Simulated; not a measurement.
Single-point calculation of Si

System: Si (Imma, 2 atoms in the cell).
Method: DFT PBE, scalar-relativistic, plane waves, PAW, no spin polarisation.

The structure was made by a generator, so it may or may not be a known phase. Figures and captions count atoms from 1; the log counts them from 0 in places.

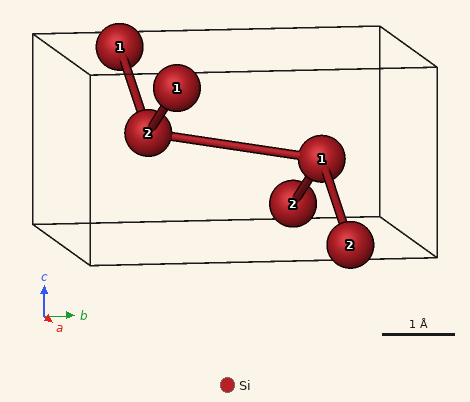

Figure 1. The structure (ball-and-stick view of the cell 2 times as large as that of the calculation, set on its symmetry axes, seen slightly off an axis; atoms are numbered from 1 in the order of the input). An atom can appear more than once, as a periodic image.

**The input**
```yaml
crystal:
  lattice:
    - [-2.2947974664, 2.4733434816, 1.3485250374]
    - [2.2947974664, -2.4733434816, 1.3485250374]
    - [2.2947974664, 2.4733434816, -1.3485250374]
  atoms:
    - { symbol: Si, position: [0.1719089123, 0.9219089123, 0.25] }
    - { symbol: Si, position: [0.8280910877, 0.0780910877, 0.75] }
basis:
  ecutwfc: 420
kpoints:
  mp_grid: { grid: [8, 8, 8] }
hamiltonian:
  xc: pbe
scf:
  occupations: { method: gaussian, width: 0.1 }
  lower_state_search: "off"
output:
  forces: true
  stress: true
  eigenvalues: true
```

Run as:
```bash
dft run input.yaml --threads 1 --pin off --max-ram 2560MiB --backend cpu --events-out ev --progress --plain --runs-dir out
```

**Log**
```
Engine: dft, x86_64-unknown-linux-gnu
Pseudopotentials: kind: paw
Pseudopotential: Si, paw, valence charge 4, recommended cutoff 420 eV (normal), Si.paw
Functional definition: PBE
  parameter kappa = 0.804
  parameter beta = 0.06672455060314922
  exchange = pbe_x(kappa = kappa, mu = beta*pi^2/3)
  correlation = pbe_c(beta = beta)
Crystal: 2 atoms, lattice volume = 30.616 Å³
Basis set: ecut = 420 eV, 591 PW (Γ), exchange–correlation on 50×50×50 points (8 copies of the dense FFT grid, shifted against one another)
Bands: 8, of which v1, the nominal top of the filled ones, is band 4 counted from 1 (3 counted from 0)
Symmetry: 8 space group operations
Space group: Imma (ITA 74), of the structure as read, at distance tolerance 3.1e-5 Å
k-points: 95 of 512
Non-local potential: Si, projectors of the file, l = 0: 2, l = 1: 2, l = 2: 2
PAW form: soft (Blöchl's): semilocal exchange-correlation on the pseudo side does not see the compensation charge
PAW one-centre angular grid: Si, 110 points (default); XC on 64 Gauss nodes
Initial density: superposition of atomic densities (neutral atoms: chi_scale 0, normalization atom), corrected by the library's trained network
Initial wavefunctions: pseudopotential atomic-orbital guess
Functional: x = pbe(κ = 0.804, μ = 0.2195149727645171), c = pbe(β = 0.06672455060314922)
SCF iter   1: F=—  HF=-1271.031399 eV  |F-HF|=—  |Δ(HF+E_count)|=         —  Δρ=1.53e-3  dr2=4.38e-4  ethr=1.77e-3  ⟨swp⟩=5.1  Hψ=6151  notcnv=0
preconditioner: auto → none  [insulator: Δε(μ)=0.096 eV  Ē_g=10.078 eV  σ=0.100 eV  W_gap=0.50  n_scr=4 (ndim 8)  ℏωp=19.0 eV  f_vac=0.000  D(μ)=0.83/eV (n_scr^D=4)  ε∞_Penn≈4.5]
SCF iter   2: F=—  HF=-1271.031453 eV  |F-HF|=—  |Δ(HF+E_count)|=   5.39e-5  Δρ=6.90e-4  dr2=6.56e-5  ethr=5.48e-6  ⟨swp⟩=1.9  Hψ=1651  notcnv=0
SCF iter   3: F=—  HF=-1271.031503 eV  |F-HF|=—  |Δ(HF+E_count)|=   4.99e-5  Δρ=1.17e-4  dr2=1.42e-6  ethr=8.20e-7  ⟨swp⟩=2.0  Hψ=1122  notcnv=0
iter 4 did not close the SCF: its close was put off for the readings that it lacked (scf_convergence_deferred on its scf_iter line)
SCF iter   4: F=-1271.031505 eV  HF=-1271.031505 eV  |F-HF|=9.39e-11  |Δ(HF+E_count)|=   1.97e-6  Δρ=7.27e-6  dr2=1.03e-8  ethr=1.77e-8  ⟨swp⟩=2.0  Hψ=1126  notcnv=0
iter 5 did not close the SCF: its close was put off for the readings that it lacked (scf_convergence_deferred on its scf_iter line)
SCF iter   5: F=-1271.031505 eV  HF=-1271.031505 eV  |F-HF|=1.34e-10  |Δ(HF+E_count)|=   1.45e-9  Δρ=1.10e-6  dr2=3.28e-10  ethr=1.29e-10  ⟨swp⟩=2.0  Hψ=1126  notcnv=0
SCF iter   6: F=-1271.031505 eV  HF=-1271.031505 eV  |F-HF|=0.00e0  |Δ(HF+E_count)|=  9.39e-11  Δρ=7.49e-8  dr2=8.96e-13  ethr=4.11e-12  ⟨swp⟩=1.5  Hψ=2485  notcnv=0
SCF 1 converged in 6 iterations: F = -1271.031505 eV  dr2 = 8.96e-13
  greatest PAW one-centre occupation: 0.655 electrons in one spin orbital (limit 2), on the Si atom at site 1 (counted from 0), in its partial waves of l = 0
SCF converged after 6 iterations
Free energy (F): -1271.031505 eV
Harris-Foulkes:  -1271.031505 eV  (|F-HF|=0.00e0)
Internal energy: -1271.027299 eV  (E = F + TS)
E sigma→0 (E₀):  -1271.029402 eV
Entropy (-TS):   -0.004206 eV (-2.103 meV/atom)
Fermi energy:    9.632585 eV
--- Per-component energies (eV) ---
  E_band       = 33.593452
  E_kinetic    = 81.694869
  E_local      = -4.688657  (includes V_loc(G=0)·N_el)
  E_nonlocal   = 51.037767
  E_hartree    = 2.440521
  E_xc         = -111.531200
  E_vxc        = -95.059859  (∫ρ·V_xc dr)
  E_paw        = -1024.812473  (= ΣΔE_a)
  E_vpaw       = -4.271725  (= ΣTr[D̂ρ^β])
  E_aug_tail   = 0.000014  (compensation charges beyond the density's cutoff)
  E_ewald      = -265.168140
  E_smearing   = -0.004206  (= −TS)
  E_closure    = 0.000000  (closes the sum)
  Σ components = -1271.031505   (vs F -1271.031505, Δ=0.00e0)
--- Forces (eV/Å), atoms counted from 1 ---
  atom   1  Si    -0.00000000     0.00000000     0.05240571
  atom   2  Si     0.00000000     0.00000000    -0.05240571
  max |Σ_I F_I| component: 6.94e-18 eV/Å
--- Stress (GPa, compression-positive) ---
        2.789267       0.000000       0.000000
        0.000000      -1.430901      -0.000000
        0.000000      -0.000000       0.221985
  P = ⅓ Tr σ = 0.5268 GPa (5.268 kbar)
--- Band table (eV; the first three rows and the last of 95) ---
  k-point 0: bands = ["-4.0836", "6.9192", "7.7319", "7.9611", "11.3627", "16.8775", "17.5077", "18.5305"]
  k-point 1: bands = ["-3.8855", "5.1674", "7.5508", "9.2733", "12.6572", "15.1264", "17.5211", "18.3184"]
  k-point 2: bands = ["-3.2926", "2.8515", "8.0068", "10.2218", "13.1188", "15.5122", "16.2400", "17.7739"]
  k-point 94: bands = ["0.7977", "2.2198", "2.7865", "3.1164", "14.4000", "15.3239", "22.2275", "22.9494"]
```

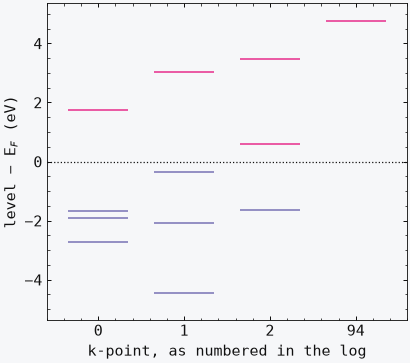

Figure 2. Kohn–Sham levels near the Fermi level (dotted) at the few k-points that the log prints; levels within 0.02 eV of each other stand side by side. The system is metallic on the full mesh.

**Results in brief**

| quantity | value |
| --- | --- |
| outcome | converged |
| space group (tolerance 0.01 Å) | Imma (74) |
| electrons treated | 8 |
| free energy | −1271.0315 eV |
| Fermi energy | 9.633 eV |
| gap on the k-point mesh | none (metallic) |
| pressure | 0.53 GPa |
| largest force (length of the vector) | 0.052 eV/Å |
| hardware | 1 thread of Intel Xeon @ 2.50GHz (Skylake/Cascade Lake), 189 GiB of memory available, shared host |
| wall time | 3.3 s |
| peak memory | 0.32 GiB |
